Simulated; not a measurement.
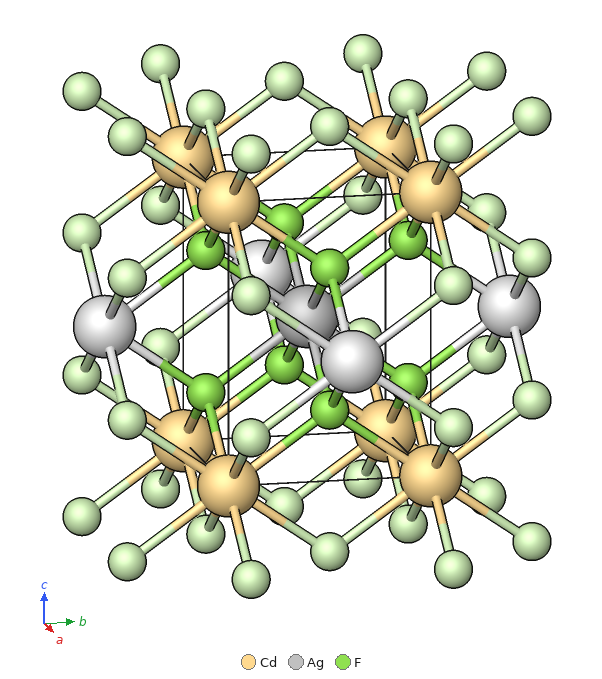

Shown here is a ball-and-stick view of the crystal, taken slightly off an axis. One conventional unit cell is framed, with atoms on its boundary repeated. Periodic images bonded to atoms of the box are shown as well, in fainter colours.

CdAgF4, space group P4/mmm (No. 123), a = 3.886 Å, b = 3.886 Å, c = 5.454 Å, α = 90.00°, β = 90.00°, γ = 90.00°. The model was built from a structure type filled with these elements by a generator (whether the compound takes this form wasn't checked). Earlier steps of the study, as a rule a relaxation of our own, may have changed the cell and positions, so they can lie some per cent off the listed ones. It went into a calculation with the program.

This one geometry was computed with an electronic-structure code (DFT, plane waves, PAW) at three levels of theory: PBEsol, r2SCAN and PBE.

### Which level gives the highest pressure at this volume, and what does that say about its equilibrium volume?

Highest: PBE (0.0 GPa), which points to the largest equilibrium volume. Lowest, with the smallest volume: PBEsol (-5.2 GPa) and r2SCAN (-5.1 GPa). Levels within 0.5 GPa of each other can't be told apart.

### How does the band gap change with the level of theory?

All levels give a metal.

### Collect the results in a table.

| level | cutoff (eV) | k-mesh of the run's cell | gap (eV) | pressure (GPa) |
| --- | --- | --- | --- | --- |
| PBEsol | 420 | 10×10×8 | metal | -5.2 |
| r2SCAN | 500 | 10×10×8 | metal | -5.1 |
| PBE | 420 | 10×10×8 | metal | 0.0 |

Gaps are taken on the k-mesh, the band path or extra points of each run.

Timing: 3 timed runs behind this (inputs of 6 atoms) needed 39 to 48 s of wall time each, on 4 threads of Arm Neoverse V1. Among them: r2SCAN single point, 39 s; PBEsol single point, 48 s. Launch command: `dft run input.yaml --threads 4 --pin off --max-ram 8192MiB --backend cpu --events-out ev --progress --plain --runs-dir out`. Each time covers all that its run computed. The hosts were shared, so the times are rough. The program was a development build.
